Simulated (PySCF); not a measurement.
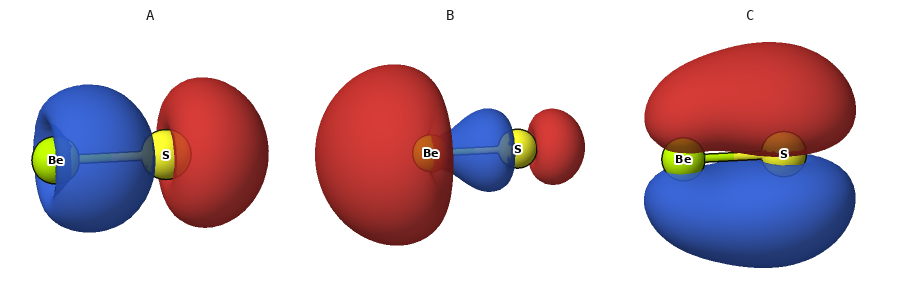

Figure. BeS. Three frontier orbitals, each drawn at the value that holds 80 % of its norm (red and blue are the two phases), in no order; of a degenerate pair one member is drawn.

All numbers below come from PBE0/x2c-TZVPPall, spin-free X2C-1e, Gaussian nucleus, at a bond length of 1.744 Å in PySCF.

Question: Label each orbital by symmetry, say whether it is occupied, and order them by energy.

Answer: Orbital A: σ, occupied, −8.59 eV; mainly on S (70 %).
Orbital C: π, occupied, −6.80 eV; mainly on S (80 %).
Orbital B: σ, empty, −3.93 eV; mainly on Be (90 %).
